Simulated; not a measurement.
# The Ti2C(OH)2 MXene monolayer under a gate

Aim: charge, voltage and capacitance of the Ti2C(OH)2 MXene monolayer in a field-effect set-up.

Program: an electronic-structure code. Level of theory: plane-wave DFT, PBEsol-D3(BJ), built-in PAW, in the first sound run; inputs show where later runs differ. Results are calculated unless marked as measured.

## (1) Starting point

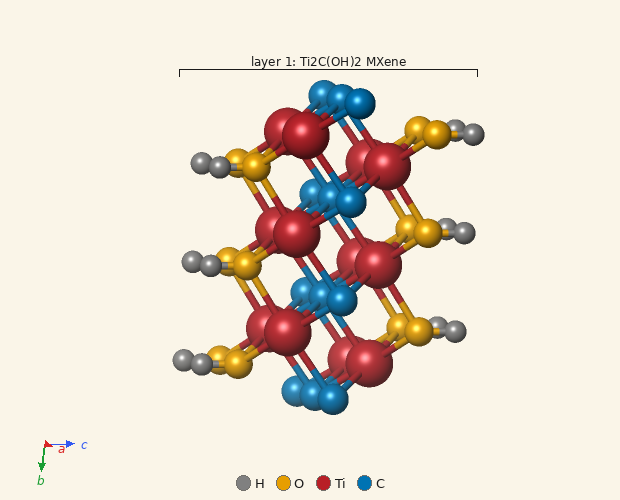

Start, viewed from the side, with the c axis across the page; hydrogen grey, oxygen orange, titanium red, carbon blue. 2×3×1 cells are drawn. Some periodic images of atoms are drawn too.

The cell holds 7 atoms: 2 H, 2 O, 2 Ti and 1 C. Its edges and angles: a = 3.100 Å, b = 3.100 Å, c = 44.203 Å, α = 90.0°, β = 90.0°, γ = 120.0°. Vacuum lies along c.

## (2) Relaxing the slab

The starting cell is a guess, so the in-plane lattice and the atoms are relaxed first, with the slab cut off from its images along the normal.

The input, input.yaml:

```yaml
crystal:
  lattice:
    - [3.10024, 0.0, 0.0]
    - [-1.55012, 2.6848865978, 0.0]
    - [0.0, 0.0, 44.2030602264]
  atoms:
    - { symbol: H, position: [0.3333333333, 0.6666666667, 0.4253099198] }
    - { symbol: O, position: [0.3333333333, 0.6666666667, 0.4474803306] }
    - { symbol: Ti, position: [0.6666666667, 0.3333333333, 0.4723260765], spin: 1.0 }
    - { symbol: C, position: [0.0, 0.0, 0.5] }
    - { symbol: Ti, position: [0.3333333333, 0.6666666667, 0.5276739235], spin: 1.0 }
    - { symbol: O, position: [0.6666666667, 0.3333333333, 0.5525196694] }
    - { symbol: H, position: [0.6666666667, 0.3333333333, 0.5746900802] }
  periodic: [true, true, false]
magnetization:
  spin_polarized: true
kpoints:
  mp_grid: { grid: [12, 12, 1] }
hamiltonian:
  xc: pbesol
  dispersion: d3bj
scf:
  occupations: { method: fermi_dirac, width: 0.05 }
  convergence: { dr2_threshold: 1.0e-09 }
relax:
  f_tol: 0.004
  max_steps: 90
  cell: {}
output:
  write_potential: true
  write_density: true
  volumetric_format: npy
```

Launch:

```bash
> dft run input.yaml --threads 4 --pin off --max-ram 12288MiB --backend cpu --events-out ev --progress --plain --runs-dir out
```

Numbers of over 12 decimals in the logs are rounded to 6 here.

Log:

```text
Warning: relax.cell: scf.convergence.dr2_threshold = 1e-9 eV is looser than the 2.53934526032e-10 eV advised for a relaxation that steers and ends on the stress (1e-10 eV for each atom of the cell: 7, times the square of relax.cell.stress_2d_tol = 0.05 N/m over 16.6 Å (the atoms' height at the walk's start and 5 Å past either face), 3.011e-2 GPa, over a crystal's default 0.05). What an SCF threshold leaves in a stress goes as its square root, and in the free energy as the threshold itself, and one threshold admits the most on a small cell: [figures from the program's tests cut] Set scf.convergence.dr2_threshold to 2.53934526032e-10 eV or tighter. [rest of the remark cut]
Engine: dft, aarch64-unknown-linux-gnu
Pseudopotentials: kind: paw
Pseudopotential: H, paw, valence charge 1, recommended cutoff 420 eV (normal), H.paw
Pseudopotential: O, paw, valence charge 6, recommended cutoff 420 eV (normal), O.paw
Pseudopotential: Ti, paw, valence charge 12, recommended cutoff 420 eV (normal), Ti.paw
Pseudopotential: C, paw, valence charge 4, recommended cutoff 420 eV (normal), C.paw
Functional definition: PBEsol
  exchange = pbesol_x
  correlation = pbesol_c
Crystal: 7 atoms, lattice volume = 367.937 Å³
Basis set: ecut = 420 eV, 7143 PW (Γ), exchange–correlation on 48×48×600 points (8 copies of the dense FFT grid, shifted against one another)
Bands: 29, of which v1, the nominal top of the filled ones, is band 21 counted from 1 (20 counted from 0)
Symmetry: 12 space group operations
Space group: P-3m1 (ITA 164), of the structure as read, at distance tolerance 7.2e-5 Å
Magnetic group: BNS 164.85 (UNI 1315), of the structure as read, at distance tolerance 7.2e-5 Å
k-points: 19 of 144
Non-local potential: H, projectors of the file, l = 0: 2, l = 1: 1
Non-local potential: O, projectors of the file, l = 0: 2, l = 1: 2, l = 2: 1
Non-local potential: Ti, projectors of the file, l = 0: 3, l = 1: 2, l = 2: 3, l = 3: 1
Non-local potential: C, projectors of the file, l = 0: 2, l = 1: 2, l = 2: 1
PAW form: soft (Blöchl's): semilocal exchange-correlation on the pseudo side does not see the compensation charge
PAW frozen core: O, regenerated for the run's functional, and the local potential with it (the file was generated under x = pbe(κ = 0.804, μ = 0.219515), c = pbe(β = 0.066725))
PAW frozen core: Ti, regenerated for the run's functional, and the local potential with it (the file was generated under x = pbe(κ = 0.804, μ = 0.219515), c = pbe(β = 0.066725))
PAW frozen core: C, regenerated for the run's functional, and the local potential with it (the file was generated under x = pbe(κ = 0.804, μ = 0.219515), c = pbe(β = 0.066725))
PAW one-centre angular grid: H, 110 points (default); XC on 64 Gauss nodes
PAW one-centre angular grid: O, 110 points (default); XC on 64 Gauss nodes
PAW one-centre angular grid: Ti, 590 points (default); XC on 64 Gauss nodes
PAW one-centre angular grid: C, 110 points (default); XC on 64 Gauss nodes
Initial density: superposition of atomic densities (neutral atoms: chi_scale 0, normalization atom)
Starting moments: Σ|m| = 2 μB on 2 of 7 sites
Initial wavefunctions: pseudopotential atomic-orbital guess
Functional: x = pbesol(κ = 0.804, μ = 0.123457), c = pbesol(β = 0.046)
SCF iter   1: F=—  HF=-6361.609709 eV  |F-HF|=—  |Δ(HF+E_count)|=         —  Δρ=3.91e-2 (↑3.91e-2 ↓3.25e-2)  dr2=3.12e1  dr2_m=3.93e-1  M=0.764 μB ∫|m|=0.912 μB  β_m=0.30  ethr=3.10e-3  ⟨swp⟩=15.9  Hψ=7874  notcnv=0
Mixer restart at iter 1: flushing history
preconditioner: auto → LDOS  [metal: Δε(μ)=0.040 eV  Ē_g=9.907 eV  σ=0.050 eV  W_gap=0.20  n_scr=26 (ndim 8)  ℏωp=9.1 eV  f_vac=0.789  D(μ)=1.40/eV (n_scr^D=10)]
spin=Collinear: LDOS preconditioning applied to the charge; magnetization (m = ρ↑ − ρ↓) channel mixes plain (no charge-response kernel on spin).
SCF iter   2: F=—  HF=-6353.956616 eV  |F-HF|=—  |Δ(HF+E_count)|=    7.65e0  Δρ=1.90e-2 (↑1.90e-2 ↓1.35e-2)  dr2=5.22e0  dr2_m=2.11e-1  M=0.689 μB ∫|m|=0.828 μB  β_m=0.39  ethr=3.10e-3  ⟨swp⟩=5.3  Hψ=3513  notcnv=0  defer=65
SCF iter   3: F=—  HF=-6353.522369 eV  |F-HF|=—  |Δ(HF+E_count)|=   4.34e-1  Δρ=1.14e-2 (↑1.14e-2 ↓6.35e-3)  dr2=5.09e0  dr2_m=8.55e-2  M=0.503 μB ∫|m|=0.643 μB  β_m=0.45  ethr=3.10e-3  ⟨swp⟩=6.9  Hψ=3032  notcnv=0  defer=70
SCF iter   4: F=—  HF=-6353.280564 eV  |F-HF|=—  |Δ(HF+E_count)|=   2.42e-1  Δρ=7.59e-3 (↑7.59e-3 ↓4.49e-3)  dr2=2.54e0  dr2_m=5.26e-2  M=0.448 μB ∫|m|=0.581 μB  β_m=0.60  ethr=3.10e-3  ⟨swp⟩=3.9  Hψ=1889  notcnv=0  defer=43
SCF iter   5: F=—  HF=-6353.175381 eV  |F-HF|=—  |Δ(HF+E_count)|=   1.05e-1  Δρ=4.00e-3 (↑4.00e-3 ↓1.53e-3)  dr2=1.69e-1  dr2_m=2.07e-2  M=0.253 μB ∫|m|=0.383 μB  β_m=0.55  ethr=3.10e-3  ⟨swp⟩=4.5  Hψ=2183  notcnv=0  defer=42
SCF iter   6: F=—  HF=-6353.211469 eV  |F-HF|=—  |Δ(HF+E_count)|=         —  Δρ=2.27e-3 (↑2.27e-3 ↓2.27e-3)  dr2=3.34e-2  dr2_m=1.67e-2  M=0.037 μB ∫|m|=0.134 μB  β_m=0.55  ethr=4.03e-4  ⟨swp⟩=4.9  Hψ=2594  notcnv=0  defer=40
SCF iter   7: F=—  HF=-6353.208453 eV  |F-HF|=—  |Δ(HF+E_count)|=   3.02e-3  Δρ=1.20e-3 (↑6.27e-4 ↓1.20e-3)  dr2=8.57e-3  dr2_m=2.00e-3  M=0.004 μB ∫|m|=0.077 μB  β_m=0.67  ethr=7.96e-5  ⟨swp⟩=3.2  Hψ=1946  notcnv=0  defer=37
SCF iter   8: F=—  HF=-6353.207082 eV  |F-HF|=—  |Δ(HF+E_count)|=   1.37e-3  Δρ=2.60e-4 (↑2.22e-4 ↓2.60e-4)  dr2=8.67e-4  dr2_m=1.24e-4  M=-0.011 μB ∫|m|=0.037 μB  β_m=0.77  ethr=2.04e-5  ⟨swp⟩=3.1  Hψ=2012  notcnv=0  defer=35
SCF iter   9: F=—  HF=-6353.207542 eV  |F-HF|=—  |Δ(HF+E_count)|=   4.60e-4  Δρ=1.06e-4 (↑1.06e-4 ↓8.00e-5)  dr2=2.82e-4  dr2_m=5.90e-6  M=-0.015 μB ∫|m|=0.022 μB  β_m=0.77  ethr=2.06e-6  ⟨swp⟩=3.3  Hψ=2271  notcnv=0  defer=35
SCF iter  10: F=—  HF=-6353.207667 eV  |F-HF|=—  |Δ(HF+E_count)|=   1.25e-4  Δρ=6.07e-5 (↑6.07e-5 ↓4.02e-5)  dr2=6.34e-5  dr2_m=4.63e-6  M=-0.014 μB ∫|m|=0.017 μB  β_m=0.82  ethr=6.71e-7  ⟨swp⟩=2.7  Hψ=1760  notcnv=0  defer=35
SCF iter  11: F=—  HF=-6353.207700 eV  |F-HF|=—  |Δ(HF+E_count)|=   3.31e-5  Δρ=2.88e-5 (↑2.88e-5 ↓1.54e-5)  dr2=1.28e-5  dr2_m=1.14e-6  M=-0.012 μB ∫|m|=0.015 μB  β_m=0.91  ethr=1.51e-7  ⟨swp⟩=3.3  Hψ=1857  notcnv=0  defer=35
SCF iter  12: F=—  HF=-6353.207717 eV  |F-HF|=—  |Δ(HF+E_count)|=   1.69e-5  Δρ=1.51e-5 (↑1.38e-5 ↓1.51e-5)  dr2=2.42e-6  dr2_m=3.91e-7  M=-0.010 μB ∫|m|=0.013 μB  β_m=0.88  ethr=3.05e-8  ⟨swp⟩=3.3  Hψ=1827  notcnv=0  defer=35
SCF iter  13: F=—  HF=-6353.207722 eV  |F-HF|=—  |Δ(HF+E_count)|=   4.85e-6  Δρ=6.18e-6 (↑6.18e-6 ↓5.42e-6)  dr2=2.44e-7  dr2_m=8.81e-8  M=-0.008 μB ∫|m|=0.011 μB  β_m=0.94  ethr=5.76e-9  ⟨swp⟩=3.5  Hψ=2046  notcnv=0  defer=35
[...]
relax step   6: F+E_penalty+E_count = -6353.70285198 eV  Δ(F+E_penalty+E_count) = +1.097e-2 eV  max|allowed force component| = 3.336e-3 eV/Å  Δτ_max = 0.0000 Å  P = -0.263 N/m  Ω = 346.239 Å³  fix = [c, alpha, beta]  reactions: c -0.000 N/m  stress off target by 2.63e-1 N/m on what of the cell is left free  SCF on the basis re-selected at this cell (its energy is not comparable with the rows above)  (7 SCF iters)
[...]
relax step   7: F+E_penalty+E_count = -6353.70347707 eV  Δ(F+E_penalty+E_count) = -6.251e-4 eV  max|allowed force component| = 6.038e-3 eV/Å  Δτ_max = 0.0014 Å  P = +0.014 N/m  Ω = 345.546 Å³  energy of the carried Pulay correction = +5.024e-4 eV  fix = [c, alpha, beta]  reactions: c +0.000 N/m  (9 SCF iters, accepted)
[...]
relax step   8: F+E_penalty+E_count = -6353.70346254 eV  Δ(F+E_penalty+E_count) = +1.452e-5 eV  max|allowed force component| = 1.251e-4 eV/Å  Δτ_max = 0.0002 Å  P = +0.000 N/m  Ω = 345.568 Å³  energy of the carried Pulay correction = +4.869e-4 eV  fix = [c, alpha, beta]  reactions: c +0.000 N/m  (6 SCF iters, accepted)
iter 1 solved again at ethr=2.59e-7 eV; its pass at ethr=3.10e-3 eV (dr2=1.09e-4 eV) is discarded
SCF iter   1: F=—  HF=-6353.702925 eV  |F-HF|=—  |Δ(HF+E_count)|=         —  Δρ=4.08e-6 (↑4.07e-6 ↓4.08e-6)  dr2=3.34e-8  dr2_m=2.04e-12  M=-0.000 μB ∫|m|=0.000 μB  β_m=0.65  ethr=2.59e-7  ⟨swp⟩=6.1  Hψ=11228  notcnv=0
eigensolver tolerance schedule: the retry pair's looser diagonalisation over-reported the residual by 3248.22 of it (diagonalisation noise at 0.37 of the residual, at the tolerance the schedule requests for it); recorded, not acted on — ethr = c·dr2/N_el stays at c = 1.0e-1
spin=Collinear: LDOS preconditioning applied to the charge; magnetization (m = ρ↑ − ρ↓) channel mixes plain (no charge-response kernel on spin).
SCF iter   2: F=—  HF=-6353.702902 eV  |F-HF|=—  |Δ(HF+E_count)|=   2.37e-5  Δρ=1.57e-6 (↑1.57e-6 ↓1.57e-6)  dr2=1.29e-8  dr2_m=4.76e-13  M=-0.000 μB ∫|m|=0.000 μB  β_m=0.52  ethr=7.96e-11  ⟨swp⟩=5.4  Hψ=3500  notcnv=0
SCF iter   3: F=—  HF=-6353.702902 eV  |F-HF|=—  |Δ(HF+E_count)|=   7.12e-9  Δρ=6.80e-7 (↑6.79e-7 ↓6.80e-7)  dr2=1.40e-9  dr2_m=2.89e-13  M=-0.000 μB ∫|m|=0.000 μB  β_m=0.59  ethr=3.07e-11  ⟨swp⟩=2.7  Hψ=1736  notcnv=0
SCF iter   4: F=-6353.702902 eV  HF=-6353.702902 eV  |F-HF|=4.96e-10  |Δ(HF+E_count)|=   2.13e-9  Δρ=9.00e-8 (↑9.00e-8 ↓8.76e-8)  dr2=1.55e-10  dr2_m=5.55e-14  M=-0.000 μB ∫|m|=0.000 μB  ethr=2.38e-12  ⟨swp⟩=12.8  Hψ=8418  notcnv=0
the starting moments were not kept: the SCF closed with an absolute magnetisation of 5.8e-6 μB, where they sum to 2 μB in size (2 sites). That is at most 0.1 of that sum. Measured as dr2_m measures the in/out step, that magnetisation stands 1.3e-12 eV from none, at or under the dr2_threshold of 1.0e-9 eV: it is no larger than a step whose dr2_m would equal this threshold.
SCF 9 converged in 4 iterations: F = -6353.702902 eV  dr2 = 1.55e-10
relax step   9: F+E_penalty+E_count = -6353.70290168 eV  Δ(F+E_penalty+E_count) = +5.609e-4 eV  max|allowed force component| = 2.962e-5 eV/Å  Δτ_max = 0.0000 Å  P = -0.008 N/m  Ω = 345.568 Å³  fix = [c, alpha, beta]  reactions: c -0.000 N/m  stress off target by 7.73e-3 N/m on what of the cell is left free  SCF on the basis re-selected at this cell (its energy is not comparable with the rows above)  (4 SCF iters)
basis re-selected at this cell: Δ(F+E_penalty+E_count) = +5.609e-4 eV, ΔP = -0.008 N/m vs the last step (what re-selecting the basis moved, of the pressure what is left beyond the Pulay correction that the steps carried, after the strain that the cell walked since its last selection, with what the two solves' SCF thresholds leave and, on support functions, any second-order correction that the steps lacked; it is no m [...]
WARN: The output density's exchange-correlation potential varies sharply where the density is thin. Do not read a vacuum level from v_tot or v_xc, or from such a field of the output density. On a cell that repeats whose density bears no net charge and no dipole along the vacuum's axis use v_es (v_loc + v_h of the components); under efield.dipole_correction with no amplitude use v_es + v_field, which holds any externa [...]
SCF converged after 4 iterations
Magnetization: -0.0000 μB (21.0000 up, 21.0000 down)
Absolute magnetization: 0.0000 μB (∫|ρ↑−ρ↓|, with the PAW one-centre terms)
Spin contamination: 0.0000 ħ² per cell (⟨S²⟩ above its minimum at these occupations)
Per-site moments (μB) at R_I (Å): [(-2.1022834506497998e-8, 0.402375), (-6.681219119386977e-8, 0.402375), (3.8134019535689804e-7, 0.858556), (-9.32332412311983e-8, 0.858556), (3.813401953326462e-7, 0.858556), (-6.681219120286322e-8, 0.402375), (-2.1022834496140608e-8, 0.402375)]
Free energy (F): -6353.702902 eV
Harris-Foulkes:  -6353.702902 eV  (|F-HF|=4.96e-10)
Internal energy: -6353.686941 eV  (E = F + TS)
E sigma→0 (E₀):  -6353.694921 eV
Entropy (-TS):   -0.015961 eV (-2.280 meV/atom)
Fermi energy:    -2.137536 eV
--- Per-component energies (eV) ---
  E_band       = -940.391830
  E_kinetic    = 1018.683406
  E_local      = -186538.619220  (includes V_loc(G=0)·N_el)
  E_nonlocal   = 142.472064
  E_hartree    = 92686.471662
  E_xc         = -407.556605
  E_vxc        = -516.439923  (∫ρ·V_xc dr)
  E_paw        = -2445.670528  (= ΣΔE_a)
  E_vpaw       = -419.436941  (= ΣTr[D̂ρ^β])
  E_aug_tail   = 0.002705  (compensation charges beyond the density's cutoff)
  E_ewald      = 89191.223929
  E_disp       = -1.064800  (pairwise vdW)
  E_core_change = 0.370445  (= ΣΔE_core)
  E_smearing   = -0.015961  (= −TS)
  E_closure    = -0.000000  (closes the sum)
  Σ components = -6353.702902   (vs F -6353.702902, Δ=0.00e0)
--- Forces (eV/Å), atoms counted from 1 ---
  atom   1  H      0.00000000     0.00000000    -0.00002962
  atom   2  O      0.00000000     0.00000000     0.00002951
  atom   3  Ti    -0.00000000    -0.00000000     0.00001832
  atom   4  C      0.00000000    -0.00000000     0.00000000
  atom   5  Ti    -0.00000000     0.00000000    -0.00001832
  atom   6  O      0.00000000    -0.00000000    -0.00002951
  atom   7  H      0.00000000    -0.00000000     0.00002962
  max |Σ_I F_I| component: 3.70e-17 eV/Å
--- 2D stress c σ (N/m, compression-positive) ---
       -0.007731      -0.000000      -0.000000
        0.000000      -0.007731      -0.000000
       -0.000000      -0.000000      -0.000000
  P = ½ c Tr σ = -0.0077 N/m
--- Band table (eV; the first three rows and the last of 38) ---
  k-point 0 ↑: bands = [... 17 lower, -6.4905, -4.3522, -4.3522, -2.5084, -2.1755, -2.0833, -2.0833, -1.9747, ... 4 higher]
  k-point 1 ↑: bands = [... 17 lower, -6.3061, -4.7357, -4.4667, -2.4304, -2.2275, -2.0793, -1.9305, -1.7565, ... 4 higher]
  k-point 2 ↑: bands = [... 17 lower, -6.0743, -5.5044, -4.6879, -2.7335, -2.0280, -1.8176, -1.5610, -1.2777, ... 4 higher]
  k-point 18 ↓: bands = [... 17 lower, -6.5758, -6.5758, -5.6320, -1.4056, -1.0152, -1.0152, -0.1003, -0.1003, ... 4 higher]
  the weakly bound empty levels are not read free of the cell's end (no_gap_told)
--- Relaxed structure (7 steps of the walk, 7 accepted, 2 SCFs on fresh bases) ---
  F+E_penalty+E_count = -6353.70290168 eV   max|allowed force component| = 2.962e-5 eV/Å   (the final SCF, on the basis selected at the relaxed cell)
  cell:  # Å, volume = 345.5678 Å³
    - [3.004520, 0.0, 0]
    - [-1.502260, 2.601991, 0]
    - [0, 0, 44.2030602264]
  atoms:
    - { symbol: H, position: [0.333333, 0.666667, 0.423613] }
    - { symbol: O, position: [0.333333, 0.666667, 0.445680] }
    - { symbol: Ti, position: [0.666667, 0.333333, 0.473979] }
    - { symbol: C, position: [0, 0, 0.5] }
    - { symbol: Ti, position: [0.333333, 0.666667, 0.526021] }
    - { symbol: O, position: [0.666667, 0.333333, 0.554320] }
    - { symbol: H, position: [0.666667, 0.333333, 0.576387] }
```

It took 75 s on 4 threads of Arm Neoverse V1, shared host; peak memory 0.97 GiB.

Step by step:

| step | energy less that of the first step (eV) | largest force component (eV/Å) | volume (Å³) |
| --- | --- | --- | --- |
| 1 | 0.0000 | 3.2020 | 367.94 |
| 2 | -0.4897 | 0.4313 | 350.54 |
| 3 | -0.5041 | 0.0914 | 344.72 |
| 4 | -0.5060 | 0.0255 | 346.31 |
| 5 | -0.5061 | 0.0020 | 346.24 |
| 6* | -0.4951 | 0.0033 | 346.24 |
| 7 | -0.4957 | 0.0060 | 345.55 |
| 8 | -0.4957 | 0.0001 | 345.57 |
| 9* | -0.4952 | 0.0000 | 345.57 |

Relaxation steps marked * repeat the geometry before them on a plane-wave basis chosen anew for their cell, so energy and pressure can jump there.

The run keeps the 12 symmetry operations that it works with, so distortions that break them were not tested.

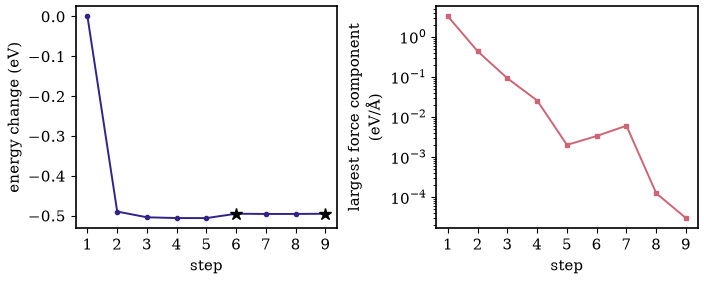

Energy and largest force along the relaxation. Stars mark steps on a basis chosen anew.

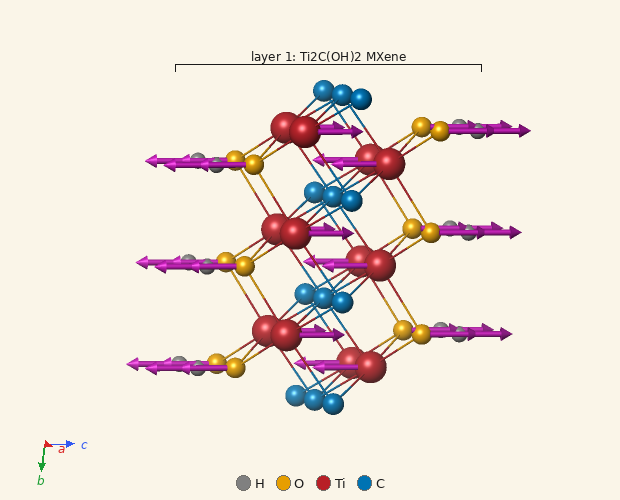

Displacements in the relaxation, exaggerated, measured against the changing cell; the longest in the cell stands for 0.08 Å. 2×3×1 cells are drawn. Some periodic images of atoms are drawn too.

| cell as run | before | after | change |
| --- | --- | --- | --- |
| a (Å) | 3.100 | 3.005 | -3.1 % |
| b (Å) | 3.100 | 3.005 | -3.1 % |

The atoms that moved most (Å, along periodic axes as changes of fractional coordinates times the final cell, across vacuum about the mean position):

| atom | dx | dy | dz | length |
| --- | --- | --- | --- | --- |
| O2 | 0.000 | 0.000 | -0.080 | 0.080 |
| O6 | 0.000 | 0.000 | 0.080 | 0.080 |
| H7 | 0.000 | 0.000 | 0.075 | 0.075 |
| H1 | 0.000 | 0.000 | -0.075 | 0.075 |
| Ti3 | 0.000 | 0.000 | 0.073 | 0.073 |
| Ti5 | 0.000 | 0.000 | -0.073 | 0.073 |

This step gave:

| Property | Result |
| --- | --- |
| energy at zero smearing | -6353.6949 eV |

The lattice constant a goes from 3.100 to 3.005 Å.

(Continued in part 2 of 4.)

[Logs are printed without paths, hosts, clocks, repeated set-up lines and the standing remarks that a program may print on its own settings, such as how far it seeks lower states.]

[Hosts, paths, dates, database ids (printed as entryN), source tags and the programs' standing remarks are cut or masked in the printed files.]

[Maps of the electrostatic potential energy from the program leave out the sawtooth potential of an applied field or a dipole correction, so their vacuum need not be flat; planar profiles and work functions include it.]
